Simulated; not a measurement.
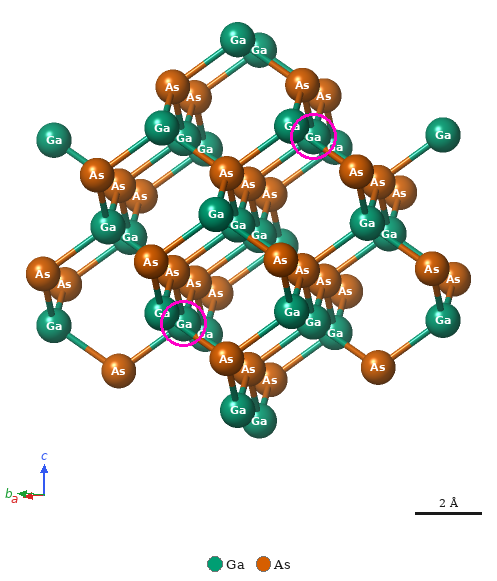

Perfect GaAs. Style: ball-and-stick. Shown: the atoms within 6.7 Å of one point, from a free direction.

Theory: DFT, PBEsol, PAW, plane waves. (plane-wave cutoff 420 eV; k-point mesh 1 × 1 × 1; mesh shifted by (0.25, 0.25, 0.25); collinear spin) Fermi-Dirac smearing of 0.01 eV. The axes drawn are those of the host's conventional cell.

Two gallium atoms are replaced by magnesium, the two sites 6.9 Å apart at the ringed places, in charge state 0. The supercell has 64 sites, and the atoms are relaxed at the host's cell.

How do the neighbours respond?

Answer. One site: in the host the Ga atom has 4 As at 2.45 Å; the Mg atom ends with 4 As at 2.53 to 2.55 Å. The other site: in the host the Ga atom has 4 As at 2.45 Å; the Mg atom ends with 4 As at 2.53 to 2.54 Å. Of the host's atoms, an arsenic atom moves furthest from its site, by 0.12 Å. The cell's net moment is 1.74 μB.

The relaxed defect, seen from the same direction:

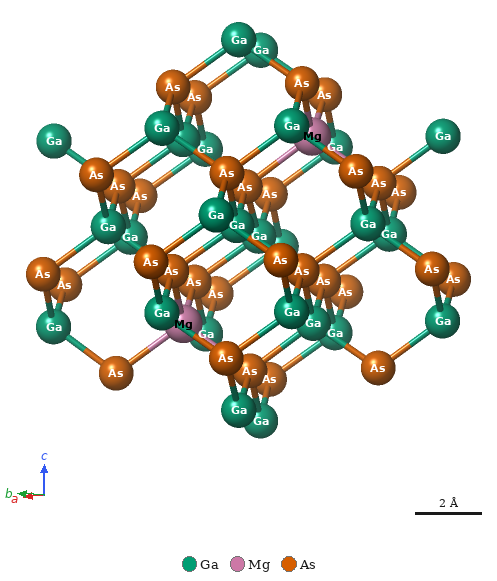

Timing: the run behind this (64 atoms in its input, 3 SCF iterations) needed 18 s of wall time on one NVIDIA H100 GPU, with 4 threads of AMD EPYC 7R13. The machine was shared, so the time is rough. The program was a development build.
